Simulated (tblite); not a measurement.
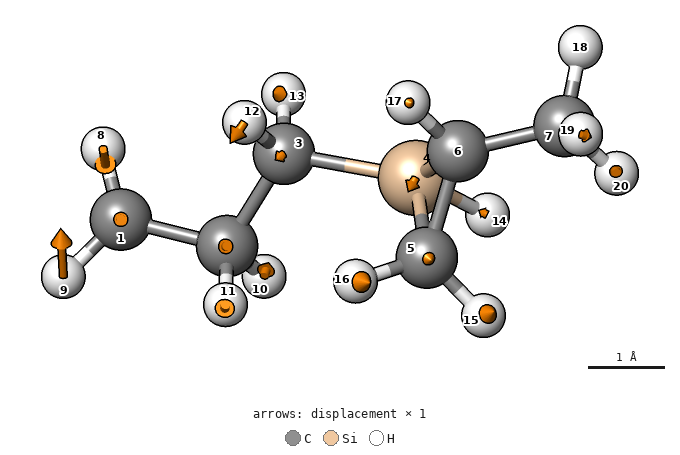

A relaxation of C₆H₁₃Si (multiplicity 2). The starting structure is drawn; orange arrows show the displacements, at their true length. The two geometries are superimposed by the best rigid fit.

Style: ball-and-stick. Shown at a tilt.

The calculation used GFN2-xTB geometry optimisation, gas phase (tblite). 

> What happened in the run?

An H atom moves most after the best rigid fit: 0.80 Å. Largest moves by element: H 0.80 Å, Si 0.24 Å, C 0.22 Å. Near-neighbour distances that change, for instance: C–Si 1.827 → 1.891 Å, C–C 1.487 → 1.540 Å, C–Si 1.852 → 1.892 Å, C–C 1.505 → 1.467 Å. Bond angles that change, for instance: C–Si–H 109.0° → 117.6°, Si–C–H 114.2° → 121.0°, C–Si–C 113.1° → 119.5°. Among other motions, torsion angles change about C–C by about 55°. Over 102 geometry steps the energy falls by 0.402 eV. The run took 0.66 s on 1 thread of Arm Neoverse V2, with other jobs on the host.
